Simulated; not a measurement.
## Phonons of BMoPd in the AlB2 type

Question: is the lattice of BMoPd in the AlB2 type stable, and if so, what are its coupling constant and resistivity?

Method: DFT PBEsol, scalar-relativistic, plane waves, PAW; PAW set soft_1.

The structure was built from a prototype and need not be the compound's stable phase.

## (1) Starting point

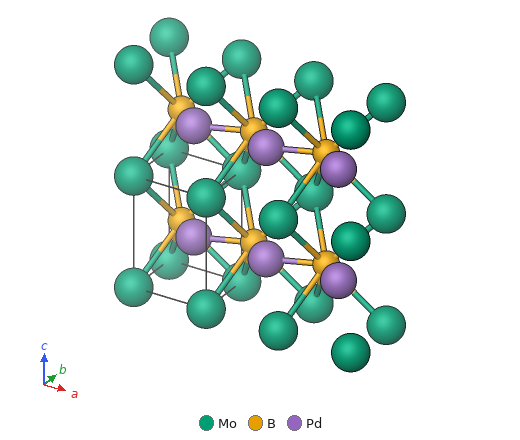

The starting structure, seen slightly off an axis (molybdenum teal, boron orange, palladium purple). 3×1×2 cells are drawn. Bonds to atoms that aren't drawn are left out. Some periodic images of atoms are drawn too.

## (2) Relaxing cell and atoms

Lattice constant and positions set the bands and the force constants, so the cell is relaxed first.

File input.yaml:

```yaml
crystal:
  lattice:
    - [3.45011, 0.0, 0.0]
    - [-1.72506, 2.98789, 0.0]
    - [0.0, 0.0, 3.62262]
  atoms:
    - { symbol: Mo, position: [0.0, 0.0, 0.0] }
    - { symbol: B, position: [0.33333333, 0.66666667, 0.5] }
    - { symbol: Pd, position: [0.66666667, 0.33333333, 0.5] }
kpoints:
  mp_grid: { grid: [12, 12, 8] }
hamiltonian:
  xc: pbesol
  pseudopotentials: { kind: paw, paw: { folder: soft_1 }, xc_functional: pbe }
scf:
  occupations: { method: gaussian, width: 0.1 }
output:
  forces: true
  stress: true
  eigenvalues: true
relax:
  adjacent_minimum: "off"
  f_tol: 0.005
  max_steps: 80
  cell: { stress_tol: 0.05 }
```

Run with:

```
> dft run input.yaml --threads 4 --pin off --max-ram 12288MiB --backend cpu --events-out ev --progress --plain --runs-dir out
```

Numbers of over 12 decimals in the logs are rounded to 6 here.

The program printed:

```text
Engine: dft, x86_64-unknown-linux-gnu
Pseudopotentials: kind: paw
Pseudopotential: Mo, paw, valence charge 14, recommended cutoff 420 eV (normal), soft_1/Mo.paw
Pseudopotential: B, paw, valence charge 3, recommended cutoff 420 eV (normal), soft_1/B.paw
Pseudopotential: Pd, paw, valence charge 18, recommended cutoff 420 eV (normal), soft_1/Pd.paw
Functional definition: PBEsol
  exchange = pbesol_x
  correlation = pbesol_c
Crystal: 3 atoms, lattice volume = 37.344 Å³
Basis set: ecut = 420 eV, 721 PW (Γ), exchange–correlation on 48×48×50 points (8 copies of the dense FFT grid, shifted against one another)
Bands: 22, of which v1, the nominal top of the filled ones, is band 18 counted from 1 (17 counted from 0)
Symmetry: 12 space group operations
Space group: P-6m2 (ITA 187), of the structure as read, at distance tolerance 3.3e-5 Å
k-points: 95 of 1152 (time reversal used)
Non-local potential: Mo, projectors of the file, l = 0: 3, l = 1: 2, l = 2: 2, l = 3: 1
Non-local potential: B, projectors of the file, l = 0: 2, l = 1: 2, l = 2: 1
Non-local potential: Pd, projectors of the file, l = 0: 2, l = 1: 2, l = 2: 2, l = 3: 1
PAW form: soft (Blöchl's): semilocal exchange-correlation on the pseudo side does not see the compensation charge
PAW frozen core: Mo, regenerated for the run's functional, and the local potential with it (the file was generated under x = pbe(κ = 0.804, μ = 0.219515), c = pbe(β = 0.066725))
PAW frozen core: B, regenerated for the run's functional, and the local potential with it (the file was generated under x = pbe(κ = 0.804, μ = 0.219515), c = pbe(β = 0.066725))
PAW frozen core: Pd, regenerated for the run's functional, and the local potential with it (the file was generated under x = pbe(κ = 0.804, μ = 0.219515), c = pbe(β = 0.066725))
PAW one-centre angular grid: Mo, 590 points (default); XC on 64 Gauss nodes
PAW one-centre angular grid: B, 110 points (default); XC on 64 Gauss nodes
PAW one-centre angular grid: Pd, 590 points (default); XC on 64 Gauss nodes
Initial density: superposition of atomic densities (chi_scale 0.1, normalization cell, long waves kept (reshape's long-wave potential 0.00 eV rms))
Initial wavefunctions: pseudopotential atomic-orbital guess
Functional: x = pbesol(κ = 0.804, μ = 0.123457), c = pbesol(β = 0.046)
SCF iter   1: F=—  HF=-11961.462648 eV  |F-HF|=—  |Δ(HF+E_count)|=         —  Δρ=2.41e-1  dr2=2.83e1  ethr=3.10e-3  ⟨swp⟩=5.0  Hψ=7733  notcnv=0
preconditioner: auto → none  [metal: Δε(μ)=0.002 eV  Ē_g=6.819 eV  σ=0.100 eV  W_gap=0.01  n_scr=8 (ndim 8)  ℏωp=26.5 eV  f_vac=0.000  D(μ)=3.51/eV (n_scr^D=52)  sad-step TF]
SCF iter   2: F=—  HF=-11957.916046 eV  |F-HF|=—  |Δ(HF+E_count)|=    3.55e0  Δρ=1.41e-1  dr2=1.03e1  ethr=3.10e-3  ⟨swp⟩=2.0  Hψ=4740  notcnv=0  defer=6
SCF iter   3: F=—  HF=-11955.771176 eV  |F-HF|=—  |Δ(HF+E_count)|=    2.14e0  Δρ=2.39e-2  dr2=3.47e-1  ethr=3.10e-3  ⟨swp⟩=3.2  Hψ=3841  notcnv=0  defer=6
SCF iter   4: F=—  HF=-11955.722784 eV  |F-HF|=—  |Δ(HF+E_count)|=   4.84e-2  Δρ=4.98e-3  dr2=1.60e-2  ethr=9.92e-4  ⟨swp⟩=2.0  Hψ=3229  notcnv=0  defer=12
SCF iter   5: F=—  HF=-11955.721380 eV  |F-HF|=—  |Δ(HF+E_count)|=   1.40e-3  Δρ=1.22e-3  dr2=9.61e-4  ethr=4.58e-5  ⟨swp⟩=2.4  Hψ=2834  notcnv=0  defer=12
SCF iter   6: F=—  HF=-11955.721190 eV  |F-HF|=—  |Δ(HF+E_count)|=   1.90e-4  Δρ=2.16e-4  dr2=2.59e-5  ethr=2.75e-6  ⟨swp⟩=2.4  Hψ=2840  notcnv=0  defer=12
SCF iter   7: F=—  HF=-11955.721179 eV  |F-HF|=—  |Δ(HF+E_count)|=   1.11e-5  Δρ=6.47e-5  dr2=2.57e-6  ethr=7.40e-8  ⟨swp⟩=1.7  Hψ=2696  notcnv=0  defer=12
SCF iter   8: F=-11955.721179 eV  HF=-11955.721179 eV  |F-HF|=3.15e-8  |Δ(HF+E_count)|=   3.46e-7  Δρ=8.39e-6  dr2=3.67e-8  ethr=2.86e-10  ⟨swp⟩=3.7  Hψ=8278  notcnv=0
SCF 1 converged in 8 iterations: F = -11955.721179 eV  dr2 = 3.67e-8
  greatest PAW one-centre occupation: 0.999 electrons in one spin orbital (limit 2), on the Pd atom at site 2 (counted from 0), in its partial waves of l = 0
relax step   1: F+E_penalty+E_count = -11955.72117866 eV  Δ(F+E_penalty+E_count) = +0.000e0 eV  max|allowed force component| = 2.097e-16 eV/Å  Δτ_max = 0.0000 Å  P = +6.757 GPa  Ω = 37.344 Å³  (8 SCF iters, dr2 threshold 1.00e-7 eV, accepted)
Crystal: 3 atoms, lattice volume = 37.642 Å³
Basis set: ecut = 420 eV, 761 PW (Γ), exchange–correlation on 48×48×50 points (8 copies of the dense FFT grid, shifted against one another)
Initial density: handed on by an earlier stage of this run
Initial wavefunctions: those handed on with the density
iter 1 solved again at ethr=6.26e-5 eV; its pass at ethr=3.10e-3 eV (dr2=2.19e-2 eV) is discarded
SCF iter   1: F=—  HF=-11955.844573 eV  |F-HF|=—  |Δ(HF+E_count)|=         —  Δρ=7.16e-3  dr2=2.20e-2  ethr=6.26e-5  ⟨swp⟩=1.1  Hψ=10586  notcnv=0
preconditioner: auto → none  [metal: Δε(μ)=0.020 eV  Ē_g=6.812 eV  σ=0.100 eV  W_gap=0.11  n_scr=8 (ndim 8)  ℏωp=26.4 eV  f_vac=0.000  D(μ)=1.95/eV (n_scr^D=20)]
SCF iter   2: F=—  HF=-11955.839555 eV  |F-HF|=—  |Δ(HF+E_count)|=   5.02e-3  Δρ=2.69e-3  dr2=1.81e-3  ethr=6.26e-5  ⟨swp⟩=2.4  Hψ=2767  notcnv=0
SCF iter   3: F=—  HF=-11955.839183 eV  |F-HF|=—  |Δ(HF+E_count)|=   3.72e-4  Δρ=6.86e-4  dr2=8.93e-5  ethr=5.18e-6  ⟨swp⟩=2.1  Hψ=2854  notcnv=0
SCF iter   4: F=—  HF=-11955.839154 eV  |F-HF|=—  |Δ(HF+E_count)|=   2.96e-5  Δρ=1.49e-4  dr2=3.59e-6  ethr=2.55e-7  ⟨swp⟩=2.1  Hψ=2940  notcnv=0
iter 5 did not close the SCF: its close was put off for the readings that it lacked (scf_convergence_deferred on its scf_iter line)
SCF iter   5: F=-11955.839154 eV  HF=-11955.839154 eV  |F-HF|=3.57e-8  |Δ(HF+E_count)|=   6.24e-8  Δρ=2.26e-5  dr2=9.89e-8  ethr=1.03e-8  ⟨swp⟩=2.7  Hψ=3792  notcnv=0
SCF iter   6: F=-11955.839154 eV  HF=-11955.839154 eV  |F-HF|=3.32e-9  |Δ(HF+E_count)|=   6.79e-9  Δρ=4.15e-6  dr2=5.23e-9  ethr=2.83e-10  ⟨swp⟩=1.9  Hψ=7064  notcnv=0
SCF 2 converged in 6 iterations: F = -11955.839154 eV  dr2 = 5.23e-9
relax step   2: F+E_penalty+E_count = -11955.83915353 eV  Δ(F+E_penalty+E_count) = -1.180e-1 eV  max|allowed force component| = 3.084e-17 eV/Å  Δτ_max = 0.0000 Å  P = +2.572 GPa  Ω = 37.642 Å³  energy of the carried Pulay correction = -1.731e-4 eV  (6 SCF iters, dr2 threshold 3.00e-7 eV, accepted)
Crystal: 3 atoms, lattice volume = 37.296 Å³
Basis set: ecut = 420 eV, 743 PW (Γ), exchange–correlation on 48×48×50 points (8 copies of the dense FFT grid, shifted against one another)
iter 1 solved again at ethr=5.69e-5 eV; its pass at ethr=3.10e-3 eV (dr2=1.99e-2 eV) is discarded
[...]
[... from here on, the SCF cycles and remarks between the steps are left out ...]
relax step   4: F+E_penalty+E_count = -11956.05942673 eV  Δ(F+E_penalty+E_count) = -1.008e-1 eV  max|allowed force component| = 1.480e-16 eV/Å  Δτ_max = 0.0000 Å  P = -0.809 GPa  Ω = 37.274 Å³  energy of the carried Pulay correction = -1.373e-4 eV  (6 SCF iters, dr2 threshold 3.00e-7 eV, accepted)
relax step   5: F+E_penalty+E_count = -11956.10035613 eV  Δ(F+E_penalty+E_count) = -4.093e-2 eV  max|allowed force component| = 1.049e-16 eV/Å  Δτ_max = 0.0000 Å  P = +6.065 GPa  Ω = 36.063 Å³  energy of the carried Pulay correction = +3.510e-4 eV  (6 SCF iters, dr2 threshold 3.00e-7 eV, accepted)
relax step   6: F+E_penalty+E_count = -11956.15199989 eV  Δ(F+E_penalty+E_count) = -5.164e-2 eV  max|allowed force component| = 5.551e-17 eV/Å  Δτ_max = 0.0000 Å  P = -0.646 GPa  Ω = 36.642 Å³  energy of the carried Pulay correction = +3.630e-5 eV  (6 SCF iters, dr2 threshold 3.00e-7 eV, accepted)
relax step   7: F+E_penalty+E_count = -11956.14178683 eV  Δ(F+E_penalty+E_count) = +1.021e-2 eV  max|allowed force component| = 9.560e-17 eV/Å  Δτ_max = 0.0000 Å  P = +0.307 GPa  Ω = 36.350 Å³  energy of the carried Pulay correction = +1.358e-4 eV  (6 SCF iters, dr2 threshold 3.00e-7 eV, rejected (line search))
relax step   8: F+E_penalty+E_count = -11956.15351491 eV  Δ(F+E_penalty+E_count) = -1.515e-3 eV  max|allowed force component| = 1.357e-16 eV/Å  Δτ_max = 0.0000 Å  P = -0.091 GPa  Ω = 36.533 Å³  energy of the carried Pulay correction = +7.924e-5 eV  (7 SCF iters, accepted)
relax step   9: F+E_penalty+E_count = -11956.15372495 eV  Δ(F+E_penalty+E_count) = -2.100e-4 eV  max|allowed force component| = 1.357e-16 eV/Å  Δτ_max = 0.0000 Å  P = -0.009 GPa  Ω = 36.502 Å³  energy of the carried Pulay correction = +8.934e-5 eV  (6 SCF iters, dr2 threshold 3.00e-7 eV, accepted)
relax step  10: F+E_penalty+E_count = -11956.16329307 eV  Δ(F+E_penalty+E_count) = -9.568e-3 eV  max|allowed force component| = 2.375e-16 eV/Å  Δτ_max = 0.0000 Å  P = +0.437 GPa  Ω = 36.502 Å³  stress off target by 6.68e-1 GPa  SCF on the basis re-selected at this cell (its energy is not comparable with the rows above)  (6 SCF iters)
relax step  11: F+E_penalty+E_count = -11956.16360126 eV  Δ(F+E_penalty+E_count) = -3.082e-4 eV  max|allowed force component| = 1.542e-16 eV/Å  Δτ_max = 0.0000 Å  P = -0.017 GPa  Ω = 36.547 Å³  energy of the carried Pulay correction = -2.429e-5 eV  (6 SCF iters, dr2 threshold 3.00e-7 eV, accepted)
iter 1 solved again at ethr=2.61e-8 eV; its pass at ethr=3.10e-3 eV (dr2=9.12e-6 eV) is discarded
SCF iter   1: F=—  HF=-11956.163612 eV  |F-HF|=—  |Δ(HF+E_count)|=         —  Δρ=5.87e-5  dr2=2.73e-8  ethr=2.61e-8  ⟨swp⟩=3.1  Hψ=13673  notcnv=0
preconditioner: auto → none  [metal: Δε(μ)=0.041 eV  Ē_g=6.761 eV  σ=0.100 eV  W_gap=0.22  n_scr=8 (ndim 8)  ℏωp=26.8 eV  f_vac=0.000  D(μ)=2.36/eV (n_scr^D=26)]
SCF iter   2: F=—  HF=-11956.163615 eV  |F-HF|=—  |Δ(HF+E_count)|=   2.99e-6  Δρ=2.93e-5  dr2=6.72e-9  ethr=7.81e-11  ⟨swp⟩=2.1  Hψ=3575  notcnv=0
SCF iter   3: F=—  HF=-11956.163615 eV  |F-HF|=—  |Δ(HF+E_count)|=   5.47e-8  Δρ=9.79e-7  dr2=1.88e-10  ethr=1.92e-11  ⟨swp⟩=1.0  Hψ=2090  notcnv=0
iter 4 did not close the SCF: its close was put off for the readings that it lacked (scf_convergence_deferred on its scf_iter line)
SCF iter   4: F=-11956.163615 eV  HF=-11956.163615 eV  |F-HF|=0.00e0  |Δ(HF+E_count)|=  3.64e-11  Δρ=1.46e-7  dr2=4.12e-12  ethr=1.00e-12  ⟨swp⟩=2.4  Hψ=3218  notcnv=0
iter 5 did not close the SCF: its close was put off for the readings that it lacked (scf_convergence_deferred on its scf_iter line)
SCF iter   5: F=-11956.163615 eV  HF=-11956.163615 eV  |F-HF|=7.28e-12  |Δ(HF+E_count)|=  3.64e-12  Δρ=6.85e-8  dr2=7.01e-13  ethr=1.00e-12  ⟨swp⟩=1.0  Hψ=2090  notcnv=0
iter 6 did not close the SCF: its close was put off for the readings that it lacked (scf_convergence_deferred on its scf_iter line)
SCF iter   6: F=-11956.163615 eV  HF=-11956.163615 eV  |F-HF|=0.00e0  |Δ(HF+E_count)|=  3.64e-12  Δρ=7.72e-9  dr2=1.26e-14  ethr=1.00e-12  ⟨swp⟩=1.0  Hψ=2090  notcnv=0
iter 7 did not close the SCF: its close was put off for the readings that it lacked (scf_convergence_deferred on its scf_iter line)
SCF iter   7: F=-11956.163615 eV  HF=-11956.163615 eV  |F-HF|=1.82e-12  |Δ(HF+E_count)|=    0.00e0  Δρ=1.80e-9  dr2=8.29e-16  ethr=1.00e-12  ⟨swp⟩=1.0  Hψ=2090  notcnv=0
SCF iter   8: F=-11956.163615 eV  HF=-11956.163615 eV  |F-HF|=0.00e0  |Δ(HF+E_count)|=    0.00e0  Δρ=5.23e-10  dr2=8.46e-17  ethr=1.00e-12  ⟨swp⟩=1.8  Hψ=5144  notcnv=0
SCF 12 converged in 8 iterations: F = -11956.163615 eV  dr2 = 8.46e-17
relax step  12: F+E_penalty+E_count = -11956.16361457 eV  Δ(F+E_penalty+E_count) = -1.331e-5 eV  max|allowed force component| = 7.401e-17 eV/Å  Δτ_max = 0.0000 Å  P = -0.017 GPa  Ω = 36.547 Å³  stress off target by 2.72e-2 GPa  SCF on the basis re-selected at this cell (its energy is not comparable with the rows above)  (8 SCF iters)
basis re-selected at this cell: Δ(F+E_penalty+E_count) = -1.331e-5 eV, ΔP = -0.000 GPa vs the last step (what re-selecting the basis moved, of the pressure what is left beyond the Pulay correction that the steps carried, after the strain that the cell walked since its last selection, with what the two solves' SCF thresholds leave and, on support functions, any second-order correction that the steps lacked; it is no m [...]
SCF converged after 8 iterations
Free energy (F): -11956.163615 eV
Harris-Foulkes:  -11956.163615 eV  (|F-HF|=0.00e0)
Internal energy: -11956.151830 eV  (E = F + TS)
E sigma→0 (E₀):  -11956.157723 eV
Entropy (-TS):   -0.011784 eV (-3.928 meV/atom)
Fermi energy:    19.620993 eV
--- Per-component energies (eV) ---
  E_band       = -212.844605
  E_kinetic    = 914.923987
  E_local      = -3026.659543  (includes V_loc(G=0)·N_el)
  E_nonlocal   = 528.998067
  E_hartree    = 1194.864596
  E_xc         = -345.923716
  E_vxc        = -433.134161  (∫ρ·V_xc dr)
  E_paw        = -6972.420774  (= ΣΔE_a)
  E_vpaw       = -586.702422  (= ΣTr[D̂ρ^β])
  E_aug_tail   = 0.000275  (compensation charges beyond the density's cutoff)
  E_ewald      = -4250.461258
  E_core_change = 0.526536  (= ΣΔE_core)
  E_smearing   = -0.011784  (= −TS)
  E_closure    = -0.000000  (closes the sum)
  Σ components = -11956.163615   (vs F -11956.163615, Δ=0.00e0)
--- Forces (eV/Å), atoms counted from 1 ---
  atom   1  Mo    -0.00000000     0.00000000     0.00000000
  atom   2  B     -0.00000000     0.00000000     0.00000000
  atom   3  Pd    -0.00000000    -0.00000000    -0.00000000
  max |Σ_I F_I| component: 1.20e-16 eV/Å
--- Stress (GPa, compression-positive) ---
       -0.012639      -0.000000       0.000000
       -0.000000      -0.012639       0.000000
        0.000000       0.000000      -0.027154
  P = ⅓ Tr σ = -0.0175 GPa (-0.175 kbar)
--- Band table (eV; the first three rows and the last of 95) ---
  k-point 0: bands = [... 14 lower, 17.1679, 17.1679, 17.2110, 20.9907, 20.9907, 23.3229, 23.7297, 25.1575]
  k-point 1: bands = [... 14 lower, 17.5719, 17.5719, 17.7060, 20.7818, 20.7818, 22.4059, 23.7679, 25.1704]
  k-point 2: bands = [... 14 lower, 18.3748, 18.3748, 18.7791, 20.5220, 20.5220, 21.1721, 23.8561, 24.6382]
  k-point 94: bands = [... 14 lower, 16.7369, 18.1218, 18.2991, 18.4781, 21.9431, 22.7875, 22.9020, 23.0258]
--- Relaxed structure (10 steps of the walk, 9 accepted, 2 SCFs on fresh bases) ---
  F+E_penalty+E_count = -11956.16361457 eV   max|allowed force component| = 7.401e-17 eV/Å   (the final SCF, on the basis selected at the relaxed cell)
  cell:  # Å, volume = 36.5470 Å³
    - [3.876448, 3.2434700407122053e-6, 0.0]
    - [-1.938227, 3.357101, 0.0]
    - [0.0, 0.0, 2.808366]
  atoms:
    - { symbol: Mo, position: [0, 0, 0.0] }
    - { symbol: B, position: [0.333333, 0.666667, 0.500000] }
    - { symbol: Pd, position: [0.666667, 0.333333, 0.500000] }
```

It took 18 s on 4 threads of AMD EPYC 7B13 (Zen 3), shared host; peak memory 0.5 GiB; 66 s of CPU time.

Step by step:

```csv
step,energy less that of the first step (eV),largest force component (eV/Å),pressure (GPa),volume (Å³)
1,0.0000,0.0000,6.76,37.34
2,-0.1180,0.0000,2.57,37.64
3,-0.2374,0.0000,2.21,37.30
4,-0.3382,0.0000,-0.81,37.27
5,-0.3792,0.0000,6.07,36.06
6,-0.4308,0.0000,-0.65,36.64
7,-0.4206,0.0000,0.31,36.35
8,-0.4323,0.0000,-0.09,36.53
9,-0.4325,0.0000,-0.01,36.50
10*,-0.4421,0.0000,0.44,36.50
11,-0.4424,0.0000,-0.02,36.55
12*,-0.4424,0.0000,-0.02,36.55
```

Relaxation steps marked * repeat the geometry before them on a plane-wave basis chosen anew for their cell, so energy and pressure can jump there. Relaxation step 7 was tried and not accepted.

Forces are held to the 12 operations that the run works with; a distortion that breaks them can't arise in this run.

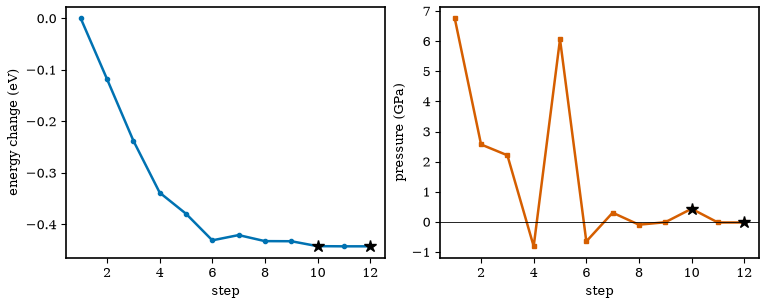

Energy and pressure along the relaxation. Stars mark steps on a basis chosen anew.

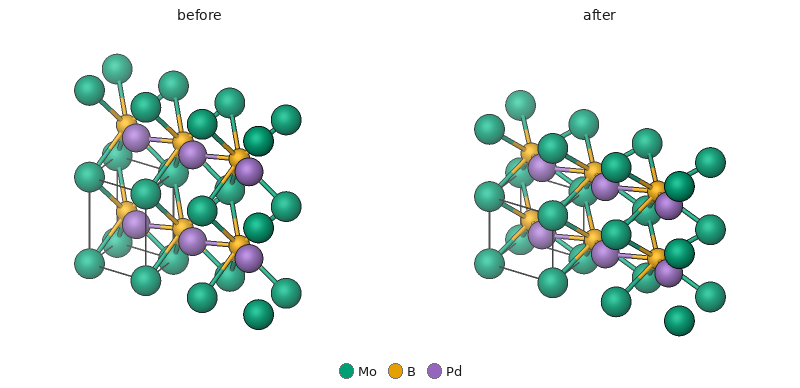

The structure before and after the relaxation, drawn at the same scale. Bonds to atoms that aren't drawn are left out.

```csv
cell as run,before,after,change
a (Å),3.450,3.876,+12.4 %
b (Å),3.450,3.876,+12.4 %
c (Å),3.623,2.808,-22.5 %
volume (Å³/atom),12.45,12.18,-2.1 %
```

The relaxed structure:

```
Mo B Pd
1.0
     3.87645    0.00000    0.00000
    -1.93823    3.35710    0.00000
     0.00000    0.00000    2.80837
Mo B Pd
1 1 1
Cartesian
  0.0000 0.0000 0.0000
  0.0000 2.2381 1.4042
  1.9382 1.1190 1.4042
```

This step gave:

```
pressure          : -0.01748 GPa
volume per atom   : 12.18 Å³/atom
metallic on mesh  : yes
gap on the k-mesh : 0 eV
```

The largest force is now zero by symmetry and the largest stress component 0.027 GPa.

## (3) Relaxing tightly for phonons

No force is left; the cell is relaxed once more with another smearing and tight thresholds.

input.yaml, the sections that differ from step 2:

```yaml
crystal:
  lattice:
    - [3.876448078, 3.2435e-06, 0.0]
    - [-1.9382268479, 3.3571008903, 0.0]
    - [0.0, 0.0, 2.8083658338]
  atoms:
    - { symbol: Mo, position: [0.0, 0.0, 0.0] }
    - { symbol: B, position: [0.3333333333, 0.6666666667, 0.5] }
    - { symbol: Pd, position: [0.6666666667, 0.3333333333, 0.5] }
kpoints:
  mp_grid: { grid: [9, 9, 10] }
scf:
  occupations: { method: methfessel_paxton, width: 0.2 }
relax:
  adjacent_minimum: "off"
  f_tol: 0.001
  max_steps: 60
  cell: { stress_tol: 0.01 }
# hamiltonian, output: as in step 2
```

The program printed:

```text
[the first part of the log is left out]
  E_paw        = -6972.401355  (= ΣΔE_a)
  E_vpaw       = -586.675322  (= ΣTr[D̂ρ^β])
  E_aug_tail   = 0.000281  (compensation charges beyond the density's cutoff)
  E_ewald      = -4251.476426
  E_core_change = 0.526536  (= ΣΔE_core)
  E_smearing   = 0.001199  (= −TS)
  E_closure    = 0.000000  (closes the sum)
  Σ components = -11956.167755   (vs F -11956.167755, Δ=0.00e0)
[...]
--- Stress (GPa, compression-positive) ---
       -0.000174       0.000000      -0.000000
        0.000000      -0.000174      -0.000000
       -0.000000      -0.000000       0.002267
  P = ⅓ Tr σ = 0.0006 GPa (0.006 kbar)
--- Band table (eV; the first three rows and the last of 72) ---
[...]
--- Relaxed structure (4 steps of the walk, 4 accepted, 1 SCFs on fresh bases) ---
[...]
cell:  # Å, volume = 36.5441 Å³
    - [3.868604, 3.2369061548769658e-6, 2.853526707421901e-19]
    - [-1.934305, 3.350308, -1.426765421415004e-19]
    - [2.0672911772969273e-19, 0, 2.819538]
  atoms:
    - { symbol: Mo, position: [0, 0, 0] }
    - { symbol: B, position: [0.333333, 0.666667, 0.5] }
    - { symbol: Pd, position: [0.666667, 0.333333, 0.5] }
```

The job ended after 5.4 s (4 threads; peak memory 0.47 GiB; 19 s of CPU time).

Relaxation path:

```csv
step,energy less that of the first step (eV),largest force component (eV/Å),pressure (GPa),volume (Å³)
1,0.0000,0.0000,-0.15,36.55
2,-0.0005,0.0000,-0.21,36.57
3,-0.0005,0.0000,0.20,36.52
4,-0.0005,0.0000,0.00,36.54
5,-0.0005,0.0000,0.00,36.54
```

The log counts 1 steps on a newly chosen plane-wave basis, not all of them marked here; energy and pressure can jump at such steps.

```csv
"conventional cell, symmetrised",before,after,change
a (Å),3.876,3.869,-0.2 %
b (Å),3.876,3.869,-0.2 %
c (Å),2.808,2.820,+0.4 %
volume (Å³/atom),12.18,12.18,-0.0 %
```

Final coordinates:

```xyz
3
Lattice="3.8686 0.0000 0.0000 -1.9343 3.3503 0.0000 0.0000 0.0000 2.8195" Properties=species:S:1:pos:R:3 pbc="T T T"
Mo    0.0000    0.0000    0.0000
B     0.0000    2.2335    1.4098
Pd    1.9343    1.1168    1.4098
```

Numbers from this step:

```
pressure : 6.39e-4 GPa
```

The largest force is now zero by symmetry and the largest stress component 0.0023 GPa, small enough for phonons.

[end of part 1 of 2]

[Logs are printed without paths, hosts, clocks, repeated set-up lines and the standing remarks that a program may print on its own settings, such as how far it seeks lower states.]

[Hosts, paths, dates, database ids (printed as entryN), source tags and the programs' standing remarks are cut or masked in the printed files.]
